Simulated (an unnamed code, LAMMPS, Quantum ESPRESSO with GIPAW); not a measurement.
# NMR parameters of a model of amorphous germanium-doped silica, Ge4Si13O34, part 2 of 3

LAMMPS, the unnamed code and Quantum ESPRESSO with GIPAW; PBE.

So far: Making the glass; DFT relaxation.

**2. DFT relaxation (continued)**

Level of this step: DFT, PBE, plane waves, PAW, scalar-relativistic, relaxation; PAW set soft_1 (unnamed code).

The steps of the relaxation:

```tsv
step	energy less that of the first step (eV)	largest force component (eV/Å)	pressure (GPa)	volume (Å³)
1	0.0000	1.6606	4.93	771.30
2	-1.7694	1.1109	2.18	786.31
3	-3.2200	0.9946	1.07	776.20
4	-3.6411	0.1717	0.05	768.42
5	-3.7268	0.0771	-0.08	765.09
6	-3.7504	0.0352	-0.01	765.01
7	-3.7519	0.0935	-0.24	764.56
8	-3.7563	0.0519	0.09	764.97
9	-3.7556	0.0183	0.00	765.79
10*	-3.8463	0.0183	0.17	765.79
11	-3.8502	0.0260	-0.02	769.07
12*	-3.8564	0.0262	0.00	769.07
```

Relaxation steps marked * repeat the geometry before them on a plane-wave basis chosen anew for their cell, so energy and pressure can jump there.

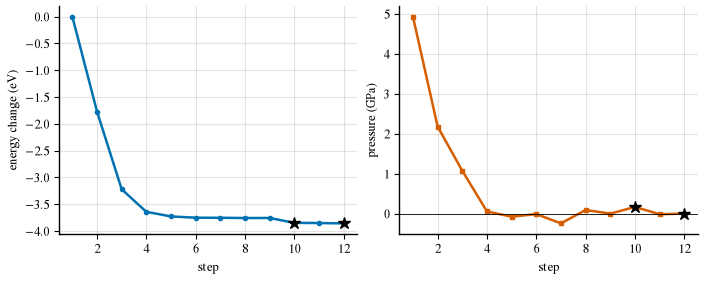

Energy and pressure along the relaxation. Stars mark steps on a basis chosen anew.

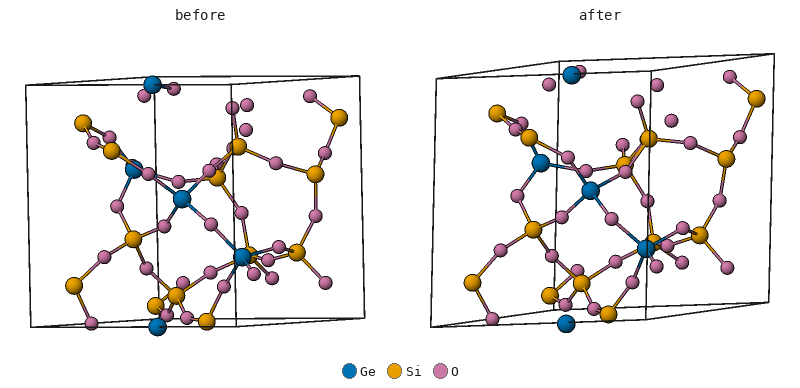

The structure before and after the relaxation, drawn at the same scale. Bonds to atoms that aren't drawn are left out.

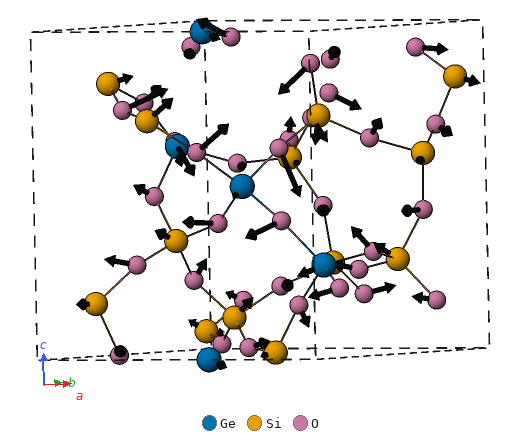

Displacements in the relaxation, exaggerated, measured against the changing cell; the longest in the cell stands for 0.55 Å. Bonds to atoms that aren't drawn are left out. Some periodic images of atoms are drawn too.

```tsv
cell as run	before	after	change
a (Å)	9.171	9.528	+3.9 %
b (Å)	9.171	8.616	-6.1 %
c (Å)	9.171	9.415	+2.7 %
α (°)	90.00	85.48	-5.0 %
β (°)	90.00	86.83	-3.5 %
γ (°)	90.00	88.38	-1.8 %
volume (Å³/atom)	15.12	15.08	-0.3 %
```

The atoms that moved most (Å, as changes of fractional coordinates times the final cell):

```tsv
atom	dx	dy	dz	length
O25	0.144	0.153	-0.505	0.548
O44	0.429	-0.062	0.290	0.522
O47	0.397	0.240	0.208	0.509
O23	-0.171	-0.416	-0.159	0.477
O18	-0.193	-0.310	-0.300	0.472
O24	-0.156	-0.420	0.029	0.449
O38	0.055	0.258	-0.353	0.441
O32	-0.395	-0.007	0.176	0.432
```

**3. Field gradients**

Quadrupolar couplings follow from the ground-state density, with its shape near the nuclei restored by PAW, so they come from a single point.

This step: DFT, PBE, plane waves, PAW, scalar-relativistic, field gradients; PAW set soft_1, on the relaxed atoms.

input.yaml

```yaml
crystal:
  lattice:
    - [9.52363688, 0.12270505, 0.25942597]
    - [0.12270505, 8.60775076, 0.35332115]
    - [0.25942597, 0.35332115, 9.40458277]
  atoms:
    - { symbol: Ge, position: [0.20124693, 0.51564368, 0.61821233] }
    - { symbol: Ge, position: [0.61588921, 0.02563455, 0.99308879] }
[... 43 atom lines left out ...]
    - { symbol: O, position: [0.28280264, 0.47847913, 0.24538225] }
    - { symbol: O, position: [0.29595053, 0.13800003, 0.77711921] }
    - { symbol: O, position: [0.8535767, 0.58882228, 0.67386366] }
    - { symbol: O, position: [0.1358705, 0.94710689, 0.1564865] }
    - { symbol: O, position: [0.46952146, 0.50517155, 0.02476009] }
    - { symbol: O, position: [0.61678978, 0.95776904, 0.17434066] }
  symmetry: { detect: false }
kpoints:
  mp_grid: { grid: [2, 2, 2] }
scf:
  occupations: { method: fixed }
hamiltonian:
  xc: pbe
  pseudopotentials: { kind: paw, frozen_core: stored, paw: { folder: soft_1 } }
output:
  forces: true
  stress: true
  efg: { quadrupole_moments_barn: { Ge: -0.196, O: -0.02558 } }
  write_density: true
  write_potential: true
  elf: true
  volumetric_format: npy
```

On the command line:

```
$ dft run input.yaml --threads 4 --pin off --max-ram 16384MiB --backend cpu --events-out ev --progress --plain --runs-dir out
```

Numbers of over 12 decimals in the logs are rounded to 6 here.

Log:

```text
[... set-up, SCF cycles and energies left out ...]
--- PAW observables at the nuclei: V_zz in 10²¹ V/m², potentials from the cell's mean, atoms counted from 1 ---
  atom   1  Ge V_zz =    +5.012073   η = 0.7945   by run symmetry: not_imposed   C_q = -23.7535 MHz
            electrostatic potential = -4315.106757 V   contact ρ = none
  atom   2  Ge V_zz =    +2.322590   η = 0.8459   by run symmetry: not_imposed   C_q = -11.0074 MHz
            electrostatic potential = -4315.017410 V   contact ρ = none
  atom   3  Ge V_zz =    +3.623670   η = 0.9464   by run symmetry: not_imposed   C_q = -17.1735 MHz
            electrostatic potential = -4314.965075 V   contact ρ = none
  atom   4  Ge V_zz =    +2.523262   η = 0.5501   by run symmetry: not_imposed   C_q = -11.9584 MHz
            electrostatic potential = -4315.046651 V   contact ρ = none
  atom   5  Si V_zz =    +0.833375   η = 0.7455   by run symmetry: not_imposed
            electrostatic potential = -1353.389480 V   contact ρ = none
  atom   6  Si V_zz =    -0.891456   η = 0.2774   by run symmetry: not_imposed
            electrostatic potential = -1353.322958 V   contact ρ = none
  atom   7  Si V_zz =    +0.667285   η = 0.4833   by run symmetry: not_imposed
            electrostatic potential = -1353.365567 V   contact ρ = none
  atom   8  Si V_zz =    -0.902307   η = 0.4355   by run symmetry: not_imposed
            electrostatic potential = -1353.177919 V   contact ρ = none
  atom   9  Si V_zz =    -0.794442   η = 0.3442   by run symmetry: not_imposed
            electrostatic potential = -1353.389814 V   contact ρ = none
  atom  10  Si V_zz =    +1.263372   η = 0.7574   by run symmetry: not_imposed
            electrostatic potential = -1353.377349 V   contact ρ = none
  atom  11  Si V_zz =    -0.804668   η = 0.5110   by run symmetry: not_imposed
            electrostatic potential = -1353.257963 V   contact ρ = none
  atom  12  Si V_zz =    -0.657597   η = 0.7952   by run symmetry: not_imposed
            electrostatic potential = -1353.297159 V   contact ρ = none
  atom  13  Si V_zz =    +0.792878   η = 0.3795   by run symmetry: not_imposed
            electrostatic potential = -1353.367608 V   contact ρ = none
  atom  14  Si V_zz =    +1.045918   η = 0.2876   by run symmetry: not_imposed
            electrostatic potential = -1353.498148 V   contact ρ = none
  atom  15  Si V_zz =    -0.723893   η = 0.4638   by run symmetry: not_imposed
            electrostatic potential = -1353.400644 V   contact ρ = none
  atom  16  Si V_zz =    -0.897806   η = 0.5704   by run symmetry: not_imposed
            electrostatic potential = -1353.014558 V   contact ρ = none
  atom  17  Si V_zz =    +1.701296   η = 0.3812   by run symmetry: not_imposed
            electrostatic potential = -1353.402951 V   contact ρ = none
  atom  18  O  V_zz =   +10.135530   η = 0.1005   by run symmetry: not_imposed   C_q = -6.2690 MHz
            electrostatic potential = -618.045226 V   contact ρ = none
  atom  19  O  V_zz =   +10.808464   η = 0.1418   by run symmetry: not_imposed   C_q = -6.6853 MHz
            electrostatic potential = -617.839058 V   contact ρ = none
  atom  20  O  V_zz =   +10.407301   η = 0.1462   by run symmetry: not_imposed   C_q = -6.4371 MHz
            electrostatic potential = -617.931308 V   contact ρ = none
  atom  21  O  V_zz =   +10.567849   η = 0.2394   by run symmetry: not_imposed   C_q = -6.5364 MHz
            electrostatic potential = -617.949263 V   contact ρ = none
  atom  22  O  V_zz =   +10.005295   η = 0.1334   by run symmetry: not_imposed   C_q = -6.1885 MHz
            electrostatic potential = -618.128957 V   contact ρ = none
  atom  23  O  V_zz =   +13.068535   η = 0.7369   by run symmetry: not_imposed   C_q = -8.0832 MHz
            electrostatic potential = -617.723910 V   contact ρ = none
  atom  24  O  V_zz =   +13.726390   η = 0.0523   by run symmetry: not_imposed   C_q = -8.4901 MHz
            electrostatic potential = -617.735798 V   contact ρ = none
  atom  25  O  V_zz =   +13.203138   η = 0.1880   by run symmetry: not_imposed   C_q = -8.1664 MHz
[...]
atom  26  O  V_zz =   +12.355236   η = 0.2371   by run symmetry: not_imposed   C_q = -7.6420 MHz
[...]
atom  27  O  V_zz =   +13.045962   η = 0.2457   by run symmetry: not_imposed   C_q = -8.0692 MHz
[...]
atom  28  O  V_zz =    +8.956906   η = 0.3271   by run symmetry: not_imposed   C_q = -5.5400 MHz
[...]
atom  29  O  V_zz =   +10.492356   η = 0.0675   by run symmetry: not_imposed   C_q = -6.4897 MHz
[...]
atom  30  O  V_zz =   +10.315572   η = 0.1905   by run symmetry: not_imposed   C_q = -6.3804 MHz
[...]
atom  31  O  V_zz =   +11.437528   η = 0.5511   by run symmetry: not_imposed   C_q = -7.0744 MHz
[...]
atom  32  O  V_zz =   +11.402494   η = 0.4222   by run symmetry: not_imposed   C_q = -7.0527 MHz
[...]
atom  33  O  V_zz =   +11.422299   η = 0.4401   by run symmetry: not_imposed   C_q = -7.0649 MHz
[...]
atom  34  O  V_zz =    +8.941653   η = 0.4441   by run symmetry: not_imposed   C_q = -5.5306 MHz
[...]
atom  35  O  V_zz =   +10.192814   η = 0.3381   by run symmetry: not_imposed   C_q = -6.3045 MHz
[...]
atom  36  O  V_zz =    +9.803583   η = 0.2039   by run symmetry: not_imposed   C_q = -6.0637 MHz
[...]
atom  37  O  V_zz =   +13.531740   η = 0.0100   by run symmetry: not_imposed   C_q = -8.3697 MHz
[...]
atom  38  O  V_zz =   +12.038253   η = 0.3197   by run symmetry: not_imposed   C_q = -7.4459 MHz
[...]
atom  39  O  V_zz =   +10.039975   η = 0.2559   by run symmetry: not_imposed   C_q = -6.2099 MHz
[...]
atom  40  O  V_zz =   +10.562353   η = 0.2355   by run symmetry: not_imposed   C_q = -6.5330 MHz
[...]
atom  41  O  V_zz =   +12.175638   η = 0.3928   by run symmetry: not_imposed   C_q = -7.5309 MHz
[...]
atom  42  O  V_zz =   +12.329150   η = 0.2571   by run symmetry: not_imposed   C_q = -7.6258 MHz
[...]
atom  43  O  V_zz =   +14.241209   η = 0.0381   by run symmetry: not_imposed   C_q = -8.8085 MHz
[...]
atom  44  O  V_zz =   +12.654540   η = 0.2496   by run symmetry: not_imposed   C_q = -7.8271 MHz
            electrostatic potential = -617.696990 V   contact ρ = none
  atom  45  O  V_zz =   +10.188321   η = 0.1323   by run symmetry: not_imposed   C_q = -6.3017 MHz
            electrostatic potential = -618.006603 V   contact ρ = none
  atom  46  O  V_zz =   +10.149041   η = 0.1076   by run symmetry: not_imposed   C_q = -6.2774 MHz
            electrostatic potential = -618.074335 V   contact ρ = none
  atom  47  O  V_zz =   +10.854073   η = 0.1302   by run symmetry: not_imposed   C_q = -6.7135 MHz
            electrostatic potential = -617.914881 V   contact ρ = none
  atom  48  O  V_zz =    +9.275127   η = 0.2459   by run symmetry: not_imposed   C_q = -5.7369 MHz
            electrostatic potential = -618.123967 V   contact ρ = none
  atom  49  O  V_zz =   +10.181725   η = 0.2142   by run symmetry: not_imposed   C_q = -6.2976 MHz
            electrostatic potential = -618.009698 V   contact ρ = none
  atom  50  O  V_zz =   +10.596361   η = 0.1974   by run symmetry: not_imposed   C_q = -6.5541 MHz
            electrostatic potential = -617.909751 V   contact ρ = none
  atom  51  O  V_zz =   +12.756683   η = 0.3942   by run symmetry: not_imposed   C_q = -7.8903 MHz
            electrostatic potential = -617.774725 V   contact ρ = none
--- Band table (eV; the first three rows and the last of 8) ---
[...]
```

It took 41 s on 4 threads of Arm Neoverse V2, shared host; peak memory 3.4 GiB; 2.7 min of CPU time.

The largest coupling is 23.8 MHz, on Ge1 (Ge[4]).

**4. Ground state in pw.x**

The magnetic response is built on the occupied wave functions of its own program, converged tightly since errors pass straight into the currents. One k-point at (¼, ¼, ¼) stands for the zone, which converges faster than Γ at the same cost.

A patched development version of Quantum ESPRESSO. The PAW files were made with ld1.x from the pslibrary 1.0.0 recipes, with GIPAW reconstruction switched on.

scf.in

```
&control
  calculation = 'scf'
  prefix = 'x'
  outdir = './tmp/'
  pseudo_dir = './'
/
&system
  ibrav = 0
  nat = 51
  ntyp = 3
  ecutwfc = 50
  ecutrho = 330
  nbnd = 156
  nosym = .true.
/
&electrons
  conv_thr = 1.0d-09
  mixing_beta = 0.7
  electron_maxstep = 100
/
ATOMIC_SPECIES
  Ge 72.630 Ge.pbe-dn-kjpaw_psl.1.0.0-gipaw.UPF
  Si 28.085 Si.pbe-n-kjpaw_psl.1.0.0-gipaw.UPF
  O 15.999 O.pbe-n-kjpaw_psl.1.0.0-gipaw.UPF
CELL_PARAMETERS angstrom
  9.52363688 0.12270505 0.25942597
  0.12270505 8.60775076 0.35332115
  0.25942597 0.35332115 9.40458277
ATOMIC_POSITIONS crystal
  Ge 0.20124693 0.51564368 0.61821233
  Ge 0.61588921 0.02563455 0.99308879
  Ge 0.58517141 0.25363261 0.51355079
  Ge 0.82062070 0.30421777 0.26914749
  Si 0.93818110 0.73690056 0.59697545
  Si 0.27964534 0.32919192 0.36130505
  Si 0.87072660 0.65109419 0.29777308
  Si 0.15654886 0.22834456 0.83947904
  Si 0.60495329 0.38722017 0.00643945
  Si 0.35641673 0.59809392 0.12439873
  Si 0.11306093 0.13435509 0.16652030
  Si 0.09465749 0.80022223 0.06856560
  Si 0.42741284 0.02031961 0.74805307
  Si 0.69247616 0.53203532 0.69985616
  Si 0.46335210 0.74210059 0.58735426
  Si 0.93343240 0.98040850 0.82201679
  Si 0.57292724 0.79621123 0.26758254
  O 0.68715289 0.44165284 0.85652873
  O 0.90613335 0.89911521 0.67418989
  O 0.21230344 0.18383314 0.29013971
  O 1.01568645 0.14569819 0.78941293
  O 0.43802923 0.72851342 0.19962299
  O 0.72387073 0.18738312 0.40028720
  O 0.43779837 0.28148899 0.40958163
  O 0.64845774 0.42373273 0.57589679
  O 0.37201530 0.58591937 0.57604539
  O 0.94670728 0.17261596 0.20365462
  O 0.59178220 0.68841596 0.68975516
  O 0.97367871 0.70183259 0.16058588
  O 0.15775175 0.22446353 0.01261129
  O 0.49354874 0.93695289 0.89372899
  O 0.54364987 0.21471255 0.99593718
  O 0.17563465 0.37438856 0.49694228
  O 0.37200788 0.88010250 0.66075996
  O 0.23201139 0.68821452 0.03574355
  O 0.70714640 0.67621383 0.25863434
  O 0.71512175 0.38391276 0.13238556
  O 0.10477122 0.69105336 0.60447073
  O 0.89957592 0.75702401 0.42938989
  O 0.52797385 0.81906191 0.43403170
  O 0.89803624 0.46405982 0.33885336
  O 0.16528597 0.41382018 0.78523280
  O 0.78643792 1.01540021 0.91251308
  O 0.55507120 0.11502527 0.65765764
  O 0.03451265 0.86048915 0.91529840
  O 0.28280264 0.47847913 0.24538225
  O 0.29595053 0.13800003 0.77711921
  O 0.85357670 0.58882228 0.67386366
  O 0.13587050 0.94710689 0.15648650
  O 0.46952146 0.50517155 0.02476009
  O 0.61678978 0.95776904 0.17434066
K_POINTS crystal
  1
  0.25 0.25 0.25 1
```

On the command line:

```
$ mpirun -np 4 pw.x -in scf.in > scf.out
```

Log:

```text
scalapack distributed-memory algorithm (size of sub-group:  2*  2 procs)

     bravais-lattice index     =            0
     lattice parameter (alat)  =      18.0052  a.u.
     unit-cell volume          =    5189.9621 (a.u.)^3
     number of atoms/cell      =           51
     number of atomic types    =            3
     number of electrons       =       312.00
     number of Kohn-Sham states=          156
     kinetic-energy cutoff     =      50.0000  Ry
     charge density cutoff     =     330.0000  Ry
     scf convergence threshold =      1.0E-09
     mixing beta               =       0.7000
     number of iterations used =            8  plain     mixing
     Exchange-correlation= SLA-PW-PBX-PBC
                           (   1   4   3   4   0   0   0)
[...]
Ge               14.00    72.63000     Ge( 1.00)
     Si                4.00    28.08500     Si( 1.00)
     O                 6.00    15.99900     O ( 1.00)

     No symmetry found
[...]
number of k points=     1
[...]
Dense  grid:   525373 G-vectors     FFT dimensions: ( 108,  96, 108)

     Smooth grid:   247931 G-vectors     FFT dimensions: (  81,  75,  81)

     Check: negative core charge=   -0.000003

     Initial potential from superposition of free atoms

     starting charge     311.9896, renormalised to     312.0000
     Starting wfcs are  224 randomized atomic wfcs

     Self-consistent Calculation

     iteration #  1     ecut=    50.00 Ry     beta= 0.70
     Davidson diagonalization with overlap
     ethr =  1.00E-02,  avg # of iterations =  2.0

     total energy              =   -3279.46943059 Ry
     estimated scf accuracy    <      16.27647267 Ry

     iteration #  2     ecut=    50.00 Ry     beta= 0.70
     Davidson diagonalization with overlap
     ethr =  5.22E-03,  avg # of iterations =  7.0

     total energy              =   -3289.23829290 Ry
     estimated scf accuracy    <       7.88125414 Ry

     iteration #  3     ecut=    50.00 Ry     beta= 0.70
     Davidson diagonalization with overlap
     ethr =  2.53E-03,  avg # of iterations =  2.0

     total energy              =   -3288.64051796 Ry
     estimated scf accuracy    <       2.02219904 Ry

     iteration #  4     ecut=    50.00 Ry     beta= 0.70
     Davidson diagonalization with overlap
     ethr =  6.48E-04,  avg # of iterations =  6.0

     total energy              =   -3290.36976802 Ry
     estimated scf accuracy    <       1.38235150 Ry

     iteration #  5     ecut=    50.00 Ry     beta= 0.70
     Davidson diagonalization with overlap
     ethr =  4.43E-04,  avg # of iterations =  1.0

     total energy              =   -3290.24992868 Ry
     estimated scf accuracy    <       0.38239872 Ry

     iteration #  6     ecut=    50.00 Ry     beta= 0.70
     Davidson diagonalization with overlap
     ethr =  1.23E-04,  avg # of iterations =  5.0

     total energy              =   -3290.52246233 Ry
     estimated scf accuracy    <       0.05579131 Ry

[...]
total energy              =   -3290.52816904 Ry
[...]
iteration # 26     ecut=    50.00 Ry     beta= 0.70
     Davidson diagonalization with overlap
     ethr =  7.88E-13,  avg # of iterations = 11.0

     total energy              =   -3290.52816904 Ry
     estimated scf accuracy    <       0.00000001 Ry

     iteration # 27     ecut=    50.00 Ry     beta= 0.70
     Davidson diagonalization with overlap
     ethr =  7.88E-13,  avg # of iterations =  6.0

     total energy              =   -3290.52816904 Ry
     estimated scf accuracy    <          1.5E-09 Ry

     iteration # 28     ecut=    50.00 Ry     beta= 0.70
     Davidson diagonalization with overlap
     ethr =  4.79E-13,  avg # of iterations =  6.0

     End of self-consistent calculation
     [one-electron energies left out]

!    total energy              =   -3290.52816904 Ry
     total all-electron energy =    -29454.645234 Ry
     estimated scf accuracy    <          1.6E-10 Ry

     The total energy is the sum of the following terms:
     one-electron contribution =   -1638.34823874 Ry
     hartree contribution      =     987.20566818 Ry
     xc contribution           =    -496.26162273 Ry
     ewald contribution        =    -888.06266556 Ry
     one-center paw contrib.   =   -1255.06131019 Ry

     convergence has been achieved in  28 iterations
[...]
JOB DONE.
```

(Part 2 of 3 ends here.)

[Banner, clock, file and message-heading lines were taken out of the pw.x and gipaw.x logs.]

[Logs are printed without paths, hosts, clocks, repeated set-up lines and the standing remarks that a program may print on its own settings, such as how far it seeks lower states.]

[Hosts, paths, dates, database ids (printed as entryN), source tags and the programs' standing remarks are cut or masked in the printed files.]

[Where a shifted k mesh is named, it is that of the shielding runs; field gradients and relaxations by the unnamed code can have run on the unshifted mesh.]

[This study's Quantum ESPRESSO runs used a patched development version (8.0dev).]
